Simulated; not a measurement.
# What other settings do to the phonons of (CdS)2(CdSe)2 [001] superlattice, started as zinc blende

Wanted: the effect of changed and faulty phonon settings on (CdS)2(CdSe)2 [001] superlattice, started as zinc blende.

Program: an electronic-structure code. Level of theory: DFT LDA, scalar-relativistic, plane waves, PAW. Results are calculated unless marked as measured.

The structure was built from a prototype and need not be the compound's stable phase.

### Step 1. The starting structure

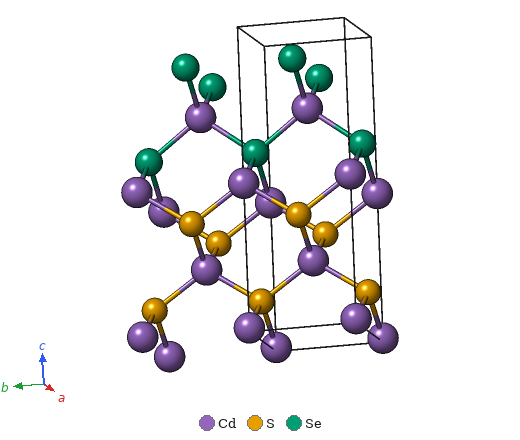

Start, viewed from a free direction; cadmium purple, sulfur orange, selenium teal. 1×2×1 cells are drawn. Some periodic images of atoms are drawn too.

### Step 2. Zone-centre response

The cell comes from relaxations at this level that are not shown. The zone centre is the only wavevector solved here; it holds the modes that light can see, as far as symmetry allows. The response to a homogeneous field gives the Born charges and the dielectric tensor, and its change with displacement the Raman tensors.

input.yaml

```yaml
crystal:
  lattice:
    - [2.9420529536, 2.9420529536, 0.0]
    - [-2.9420529536, 2.9420529536, 0.0]
    - [0.0, 0.0, 11.748986164]
  atoms:
    - { symbol: Cd, position: [0.0, 0.0, 0.0128495767] }
    - { symbol: Cd, position: [0.5, 0.5, 0.25] }
    - { symbol: Cd, position: [0.0, 0.0, 0.4871504233] }
    - { symbol: Cd, position: [0.5, 0.5, 0.75] }
    - { symbol: S, position: [0.5, 0.0, 0.1314939835] }
    - { symbol: S, position: [1.0, 0.5, 0.3685060165] }
    - { symbol: Se, position: [0.5, 0.0, 0.6185995244] }
    - { symbol: Se, position: [1.0, 0.5, 0.8814004756] }
kpoints:
  mp_grid: { grid: [8, 8, 2] }
hamiltonian:
  xc: lda
scf:
  occupations: { method: fixed }
output:
  eigenvalues: true
phonons:
  method: dfpt
  dielectric: true
  rigid_motions: translations
  raman: true
```

The run is started by

```
dft run input.yaml --threads 4 --pin off --max-ram 14336MiB --backend cpu --events-out ev --progress --plain --runs-dir out
```

Numbers of over 12 decimals in the logs are rounded to 6 here.

What it wrote:

```text
Engine: dft, aarch64-unknown-linux-gnu
Pseudopotentials: kind: paw
Pseudopotential: Cd, paw, valence charge 20, recommended cutoff 420 eV (normal), Cd.paw
Pseudopotential: S, paw, valence charge 6, recommended cutoff 420 eV (normal), S.paw
Pseudopotential: Se, paw, valence charge 16, recommended cutoff 420 eV (normal), Se.paw
Functional definition: SPW92
  exchange = slater_x
  correlation = pw_c
Crystal: 8 atoms, lattice volume = 203.391 Å³
Basis set: ecut = 420 eV, 3943 PW (Γ), exchange–correlation on 60×60×160 points (8 copies of the dense FFT grid, shifted against one another)
Bands: 75, of which v1, the nominal top of the filled ones, is band 62 counted from 1 (61 counted from 0)
Symmetry: 8 space group operations
k-points: 68 of 128 (irreducible under 1 space group operation, time reversal used)
Non-local potential: Cd, projectors of the file, l = 0: 3, l = 1: 2, l = 2: 2, l = 3: 1
Non-local potential: S, projectors of the file, l = 0: 2, l = 1: 2, l = 2: 2
Non-local potential: Se, projectors of the file, l = 0: 2, l = 1: 2, l = 2: 3, l = 3: 1
PAW form: soft (Blöchl's): semilocal exchange-correlation on the pseudo side does not see the compensation charge
PAW frozen core: Cd, regenerated for the run's functional, and the local potential with it (the file was generated under x = pbe(κ = 0.804, μ = 0.219515), c = pbe(β = 0.066725))
PAW frozen core: S, regenerated for the run's functional, and the local potential with it (the file was generated under x = pbe(κ = 0.804, μ = 0.219515), c = pbe(β = 0.066725))
PAW frozen core: Se, regenerated for the run's functional, and the local potential with it (the file was generated under x = pbe(κ = 0.804, μ = 0.219515), c = pbe(β = 0.066725))
PAW one-centre angular grid: Cd, 590 points (default); XC on 64 Gauss nodes
PAW one-centre angular grid: S, 110 points (default); XC on 64 Gauss nodes
PAW one-centre angular grid: Se, 590 points (default); XC on 64 Gauss nodes
Initial density: superposition of atomic densities (neutral atoms: chi_scale 0, normalization atom), corrected by the library's trained network
Initial wavefunctions: pseudopotential atomic-orbital guess
Functional: x = slater, c = lda
SCF iter   1: F=—  HF=-44981.762546 eV  |F-HF|=—  |Δ(HF+E_count)|=         —  Δρ=7.86e-3  dr2=1.12e-1  ethr=1.77e-3  ⟨swp⟩=5.0  Hψ=15325  notcnv=0  defer=721
preconditioner: auto → Resta (q_TF=auto, 2.512 Å⁻¹)  ε∞=4.6  [insulator: Δε(μ)=0.553 eV  Ē_g=11.697 eV  n_scr=56 (ndim 8)  ℏωp=22.1 eV  f_vac=0.159  ε∞_Penn≈4.6]
SCF iter   2: F=—  HF=-44981.732923 eV  |F-HF|=—  |Δ(HF+E_count)|=   2.96e-2  Δρ=3.18e-3  dr2=1.92e-2  ethr=9.00e-5  ⟨swp⟩=2.1  Hψ=8118  notcnv=0  defer=748
SCF iter   3: F=—  HF=-44981.727912 eV  |F-HF|=—  |Δ(HF+E_count)|=   5.01e-3  Δρ=9.97e-4  dr2=1.88e-3  ethr=1.55e-5  ⟨swp⟩=2.0  Hψ=5584  notcnv=0  defer=748
SCF iter   4: F=—  HF=-44981.727655 eV  |F-HF|=—  |Δ(HF+E_count)|=   2.57e-4  Δρ=2.35e-4  dr2=1.42e-4  ethr=1.52e-6  ⟨swp⟩=3.0  Hψ=7826  notcnv=0  defer=742
SCF iter   5: F=—  HF=-44981.727665 eV  |F-HF|=—  |Δ(HF+E_count)|=   9.31e-6  Δρ=8.66e-5  dr2=2.21e-5  ethr=1.15e-7  ⟨swp⟩=2.0  Hψ=7771  notcnv=0  defer=457
SCF iter   6: F=—  HF=-44981.727661 eV  |F-HF|=—  |Δ(HF+E_count)|=   3.90e-6  Δρ=3.33e-5  dr2=2.84e-6  ethr=1.78e-8  ⟨swp⟩=2.0  Hψ=7771  notcnv=0  defer=457
SCF iter   7: F=—  HF=-44981.727657 eV  |F-HF|=—  |Δ(HF+E_count)|=   3.60e-6  Δρ=9.13e-6  dr2=1.72e-7  ethr=2.29e-9  ⟨swp⟩=2.0  Hψ=7771  notcnv=0  defer=457
SCF iter   8: F=—  HF=-44981.727657 eV  |F-HF|=—  |Δ(HF+E_count)|=   4.34e-8  Δρ=2.47e-6  dr2=1.17e-8  ethr=1.39e-10  ⟨swp⟩=2.0  Hψ=7771  notcnv=0  defer=457
SCF iter   9: F=—  HF=-44981.727657 eV  |F-HF|=—  |Δ(HF+E_count)|=   1.00e-8  Δρ=6.39e-7  dr2=1.24e-9  ethr=9.45e-12  ⟨swp⟩=2.0  Hψ=7771  notcnv=0  defer=457
SCF iter  10: F=—  HF=-44981.727657 eV  |F-HF|=—  |Δ(HF+E_count)|=  5.24e-10  Δρ=1.90e-7  dr2=1.10e-10  ethr=1.00e-12  ⟨swp⟩=2.0  Hψ=6557  notcnv=0  defer=457
SCF iter  11: F=-44981.727657 eV  HF=-44981.727657 eV  |F-HF|=1.46e-11  |Δ(HF+E_count)|=  1.46e-11  Δρ=1.25e-7  dr2=2.48e-11  ethr=1.00e-12  ⟨swp⟩=11.8  Hψ=29630  notcnv=0
SCF 1 converged in 11 iterations: F = -44981.727657 eV  dr2 = 2.48e-11
  greatest PAW one-centre occupation: 1.000 electrons in one spin orbital (limit 2), on the Cd atom at site 3 (counted from 0), in its partial waves of l = 0
DFPT response loops at Γ: preconditioner auto → Resta (q_TF=auto, 2.512 Å⁻¹)  ε∞=9.9 (no band partly filled); β = 1.00, the filter's whole step (`scf.mixing.beta` (0.50) is not read by the response loops at its default; to damp them type it under 1.00, their step now; it binds the ground state too); Broyden in place of MSR1
── the response to a field inside a basis, on 14×14×6 k-points: an SCF that follows is theirs, and a resumed run solves both again ──
Bands: 63, of which v1, the nominal top of the filled ones, is band 62 counted from 1 (61 counted from 0)
k-points: 84 of 1176 (time reversal used)
Initial density: handed on by an earlier stage of this run
Initial wavefunctions: pseudopotential atomic-orbital guess (no wavefunctions were taken with the density)
Eigensolver: Dense (84 Hₖ)
SCF iter   1: F=—  HF=-44981.508849 eV  |F-HF|=—  |Δ(HF+E_count)|=         —  Δρ=5.87e-4  dr2=1.98e-4  ethr=1.00e-1
preconditioner: auto → Resta (q_TF=auto, 2.512 Å⁻¹)  ε∞=6.6  [insulator: Δε(μ)=0.954 eV  Ē_g=9.304 eV  n_scr=56 (ndim 8)  ℏωp=22.1 eV  f_vac=0.149  ε∞_Penn≈6.6]
SCF iter   2: F=—  HF=-44981.508806 eV  |F-HF|=—  |Δ(HF+E_count)|=   4.31e-5  Δρ=2.76e-4  dr2=5.68e-5  ethr=1.60e-7
SCF iter   3: F=—  HF=-44981.508806 eV  |F-HF|=—  |Δ(HF+E_count)|=   3.56e-7  Δρ=7.64e-5  dr2=7.43e-6  ethr=4.58e-8
SCF iter   4: F=—  HF=-44981.508804 eV  |F-HF|=—  |Δ(HF+E_count)|=   1.14e-6  Δρ=1.35e-5  dr2=5.93e-7  ethr=5.99e-9
SCF iter   5: F=—  HF=-44981.508805 eV  |F-HF|=—  |Δ(HF+E_count)|=   5.19e-8  Δρ=4.67e-6  dr2=7.89e-8  ethr=4.78e-10
SCF iter   6: F=—  HF=-44981.508805 eV  |F-HF|=—  |Δ(HF+E_count)|=   1.26e-8  Δρ=1.60e-6  dr2=6.57e-9  ethr=6.36e-11
SCF iter   7: F=—  HF=-44981.508805 eV  |F-HF|=—  |Δ(HF+E_count)|=  8.73e-11  Δρ=6.83e-7  dr2=1.14e-9  ethr=5.30e-12
SCF iter   8: F=-44981.508805 eV  HF=-44981.508805 eV  |F-HF|=2.91e-11  |Δ(HF+E_count)|=  1.09e-10  Δρ=1.53e-7  dr2=5.77e-11  ethr=1.00e-12
SCF 1 converged in 8 iterations: F = -44981.508805 eV  dr2 = 5.77e-11
  greatest PAW one-centre occupation: 1.000 electrons in one spin orbital (limit 2), on the Cd atom at site 1 (counted from 0), in its partial waves of l = 0
DFPT response loops at Γ: preconditioner auto → Resta (q_TF=auto, 2.512 Å⁻¹)  ε∞=7.9 (no band partly filled); β = 1.00, the filter's whole step (`scf.mixing.beta` (0.50) is not read by the response loops at its default; to damp them type it under 1.00, their step now; it binds the ground state too); Broyden in place of MSR1
DFPT response loops at Γ: mixed as the last ones told, above
WARN: field response: the Raman tensors and χ⁽²⁾ stand inside a basis, whose 14×14×6 points do not settle the susceptibility there: take them as unconverged, whatever they are read to err by, and compare with a denser kpoints.mp_grid
WARN: field response: inside a basis, on 14×14×6 points, no mesh in reach settles it: take ε∞, Z* and everything formed from them with what they may err, as stated (eps_inf_uncertainty, zstar_uncertainty_e), and compare with field_mesh: kpoints on a denser kpoints.mp_grid
WARN: field response: ε∞ stands inside a basis, on 14×14×6 points; the force constants stand on the 8×8×2 k-mesh, whose period is 7.82 times the interband length at k = (0.0000, 0.0000, 0.0000), direct gap 0.614 eV, under 14: take them and everything formed from them as unconverged, and compare with a denser kpoints.mp_grid
SCF converged after 11 iterations
Free energy (F): -44981.727657 eV
Harris-Foulkes:  -44981.727657 eV  (|F-HF|=1.46e-11)
Internal energy: -44981.727657 eV  (E = F + TS)
E sigma→0 (E₀):  -44981.727657 eV
Fermi energy:    7.539897 eV
--- Per-component energies (eV) ---
  E_band       = -2775.515601
  E_kinetic    = 2476.023346
  E_local      = -21090.453462  (includes V_loc(G=0)·N_el)
  E_nonlocal   = -956.136483
  E_hartree    = 9901.488435
  E_xc         = -1102.659490
  E_vxc        = -1259.229603  (∫ρ·V_xc dr)
  E_paw        = -20580.932341  (= ΣΔE_a)
  E_vpaw       = -1748.695150  (= ΣTr[D̂ρ^β])
  E_aug_tail   = -0.001074  (compensation charges beyond the density's cutoff)
  E_ewald      = -13636.863983
  E_core_change = 7.807395  (= ΣΔE_core)
  E_smearing   = -0.000000  (= −TS)
  E_closure    = 0.000000  (closes the sum)
  Σ components = -44981.727657   (vs F -44981.727657, Δ=0.00e0)
--- Band table (eV; the first three rows and the last of 68) ---
  k-point 0: bands = [... 58 lower, 6.4439, 7.4774, 7.5399, 7.5399, 8.1537, 10.5310, 10.8149, 10.8282, ... 9 higher]
  k-point 1: bands = [... 58 lower, 6.9785, 6.9785, 7.3163, 7.3163, 9.4544, 9.5332, 10.7054, 10.8447, ... 9 higher]
  k-point 2: bands = [... 58 lower, 6.4913, 6.6829, 7.2787, 7.4994, 8.9672, 10.7662, 10.8728, 10.9589, ... 9 higher]
  k-point 67: bands = [... 58 lower, 5.2917, 5.3401, 5.3775, 5.3775, 11.1790, 11.1790, 11.4531, 11.4531, ... 9 higher]
--- Phonons (Γ-DFPT): 10 representative perturbations + reference, on 68 of 128 k-points (Σ response iterations 36) ---
  k mesh reduced under 1 symmetry operation, with k and −k counted as one. Each operation leaves every solved perturbation unchanged. A smaller set is not considered because the run solves the response to a homogeneous field
  ASR residual: 3.433e-5 → 0.000e0 eV/Å²; symmetrization residual: 1.579e-5 eV/Å²
  ASR residual per site (eV/Å²): 1.07e-5 3.43e-5 1.07e-5 3.09e-5 1.94e-5 1.94e-5 1.51e-5 1.51e-5
  Γ frequencies (cm⁻¹): 0.00 0.00 0.00 38.14 38.14 43.17 43.17 52.41 52.41 97.22 97.95 146.98 180.26 180.26 188.02 188.02 190.82 196.56 253.42 253.42 262.35 275.58 275.58 284.62
  ε∞ (high-frequency dielectric tensor):
        7.492610    -0.000000    -0.000000
       -0.000000     7.492610    -0.000000
       -0.000000    -0.000000     7.466547
  ε⁰ (static dielectric tensor: ions relaxed, cell fixed):
       10.654694    -0.000000    -0.000000
       -0.000000    10.654694    -0.000000
       -0.000000    -0.000000    10.631231
  ε⁰ − ε∞ (ionic part):
        3.162084    -0.000000    -0.000000
       -0.000000     3.162084     0.000000
       -0.000000     0.000000     3.164684
  softest optical mode at Γ: 38.14 cm⁻¹; the repairs (sum rule, projections) moved no ω² at Γ by more than (1.85 cm⁻¹)²
  Born effective charges Z* (e; rows j = field, columns β = displacement):
    site 0:
         2.16924   -0.03622    0.00000
        -0.03622    2.16924   -0.00000
        -0.00000   -0.00000    2.16852
    site 1:
         2.19159   -0.00000    0.00000
        -0.00000    2.19159   -0.00000
        -0.00000   -0.00000    2.26750
    site 2:
         2.16924    0.03622    0.00000
         0.03622    2.16924   -0.00000
         0.00000   -0.00000    2.16852
    site 3:
         2.13777    0.00000   -0.00000
         0.00000    2.13777   -0.00000
        -0.00000   -0.00000    2.05468
    site 4:
        -2.26846   -0.00942    0.00000
        -0.00942   -2.26846    0.00000
         0.00000    0.00000   -2.25811
    site 5:
        -2.26846    0.00942    0.00000
         0.00942   -2.26846    0.00000
        -0.00000    0.00000   -2.25811
    site 6:
        -2.06546    0.00778   -0.00000
         0.00778   -2.06546    0.00000
        -0.00000    0.00000   -2.07149
    site 7:
        -2.06546   -0.00778   -0.00000
        -0.00778   -2.06546    0.00000
        -0.00000    0.00000   -2.07149
  Z* charge neutrality: 4.704e-2 e pre-enforcement
  solved inside a basis spanned on kpoints, on 14×14×6 k-points, which do not settle them: ε∞ is read to err by 9.6e-1, Z* by 3.6e-1 e (field_mesh: kpoints solves on kpoints); Z* is corrected for what the basis lacks
  Raman tensors (in the event stream and the table raman_tensors.tsv): an entry may err by 1.4e2 Å², one of the second-order susceptibility by 5.9e1 pm/V (basis, points and sum rule); their sum over the sites missed zero by 3.754e-2 Å² ahead of its enforcement
  optical modes at Γ without the LO–TO term, one row a degenerate level:
      ω (cm⁻¹)  modes    IR ((D/Å)²/amu)  static Raman (Å⁴/amu)  depolarisation
         38.14      2             0.0004                 0.5970           0.750
         43.17      2             0.0031                 0.5837           0.750
         52.41      2             0.0005                 0.3336           0.750
         97.22      1             0.0000                18.9020           0.004
         97.95      1             0.0322                 0.3788           0.750
        146.98      1             0.0016                 0.0265           0.750
        180.26      2            11.3361                 0.2872           0.750
        188.02      2             0.0332                 0.8290           0.750
        190.82      1             7.7182                 0.9748           0.750
        196.56      1             0.0000                41.5904           0.008
        253.42      2            16.1013                30.9173           0.750
        262.35      1             5.9458                33.2383           0.750
        275.58      2             0.0347                 1.7707           0.750
        284.62      1             0.0000                61.3163           0.004
  optical modes at Γ + LO–TO along q̂ = [1.0000, 0.0000, 0.0000]:
      ω (cm⁻¹)  modes    IR ((D/Å)²/amu)  static Raman (Å⁴/amu)  depolarisation
         38.14      1             0.0002                 0.2985           0.750
         38.14      1             0.0001                 0.2735           0.750
         43.17      1             0.0015                 0.2918           0.750
         43.18      1             0.0007                 0.2243           0.750
         52.41      1             0.0003                 0.1668           0.750
         52.41      1             0.0001                 0.1457           0.750
         97.22      1             0.0000                18.9020           0.004
         97.95      1             0.0322                 0.3788           0.750
        146.98      1             0.0016                 0.0265           0.750
        180.26      1             5.6680                 0.1436           0.750
        187.98      1             0.0084                 0.1883           0.750
        188.02      1             0.0166                 0.4145           0.750
        190.82      1             7.7182                 0.9748           0.750
        195.11      1             2.5995                17.2103           0.750
        196.56      1             0.0000                41.5904           0.008
        253.42      1             8.0506                15.4587           0.750
        262.35      1             5.9458                33.2383           0.750
        275.30      1             0.6407                 0.0736           0.750
        275.58      1             0.0173                 0.8854           0.750
        279.40      1            10.5050                12.5716           0.750
        284.62      1             0.0000                61.3163           0.004
  optical modes at Γ + LO–TO along q̂ = [0.0000, 1.0000, 0.0000]:
      ω (cm⁻¹)  modes    IR ((D/Å)²/amu)  static Raman (Å⁴/amu)  depolarisation
         38.14      1             0.0002                 0.2985           0.750
         38.14      1             0.0001                 0.2735           0.750
         43.17      1             0.0015                 0.2918           0.750
         43.18      1             0.0007                 0.2243           0.750
         52.41      1             0.0003                 0.1668           0.750
         52.41      1             0.0001                 0.1457           0.750
         97.22      1             0.0000                18.9020           0.004
         97.95      1             0.0322                 0.3788           0.750
        146.98      1             0.0016                 0.0265           0.750
        180.26      1             5.6680                 0.1436           0.750
        187.98      1             0.0084                 0.1883           0.750
        188.02      1             0.0166                 0.4145           0.750
        190.82      1             7.7182                 0.9748           0.750
        195.11      1             2.5995                17.2103           0.750
        196.56      1             0.0000                41.5904           0.008
        253.42      1             8.0506                15.4587           0.750
        262.35      1             5.9458                33.2383           0.750
        275.30      1             0.6407                 0.0736           0.750
        275.58      1             0.0173                 0.8854           0.750
        279.40      1            10.5050                12.5716           0.750
        284.62      1             0.0000                61.3163           0.004
  optical modes at Γ + LO–TO along q̂ = [0.0000, 0.0000, 1.0000]:
      ω (cm⁻¹)  modes    IR ((D/Å)²/amu)  static Raman (Å⁴/amu)  depolarisation
         38.14      2             0.0004                 0.5970           0.750
         43.17      2             0.0031                 0.5837           0.750
         52.41      2             0.0005                 0.3336           0.750
         97.22      1             0.0000                18.9020           0.004
         98.10      1             0.0135                 0.8520           0.750
        146.98      1             0.0004                 0.0107           0.750
        180.26      2            11.3361                 0.2872           0.750
        188.02      2             0.0332                 0.8290           0.750
        196.56      1             0.0000                41.5904           0.008
        210.93      1             3.9507                24.9257           0.750
        253.42      2            16.1013                30.9173           0.750
        275.58      2             0.0347                 1.7707           0.750
        282.76      1             9.7332                 0.9516           0.750
        284.62      1             0.0000                61.3163           0.004
```

Run time: 39 min. Hardware: 4 threads of Arm Neoverse V2, shared host; peak memory 4.2 GiB; 2.5 h of CPU time.

In the SCF lines HF is the Harris–Foulkes energy and dr2 the Hartree energy of the density residual, in eV; the loop may stop once dr2 is under the threshold and the program's other checks hold. Hψ counts applications of the Hamiltonian.

This step gave:

```yaml
gap_on_the_k_mesh: 0.6138 eV
volume_per_atom: 25.42 Å³
sum_rule_residual_before_enforcement: 3.43e-5 eV/Å²
miss_of_the_charge_sum_rule: 0.04704 e
estimated_error_of_the_dielectric_tensor: 0.9567
estimated_error_of_the_born_charges: 0.3561 e
point_group: -42m
highest_optical_mode_at_the_zone_centre_no_lo_to_term: 284.6 cm⁻¹
lowest_optical_zone_centre_mode: 38.14 cm⁻¹
mean_high_frequency_dielectric_constant: 7.484
largest_born_charge_third_of_the_trace: -2.265 e
mean_static_dielectric_constant: 10.65
top_of_the_zone_centre_spectrum_with_the_field: 284.6 cm⁻¹
```

(Part 1 of 2 ends here.)

[Logs are printed without paths, hosts, clocks, repeated set-up lines and the standing remarks that a program may print on its own settings, such as how far it seeks lower states.]

[Hosts, paths, dates, database ids (printed as entryN), source tags and the programs' standing remarks are cut or masked in the printed files.]
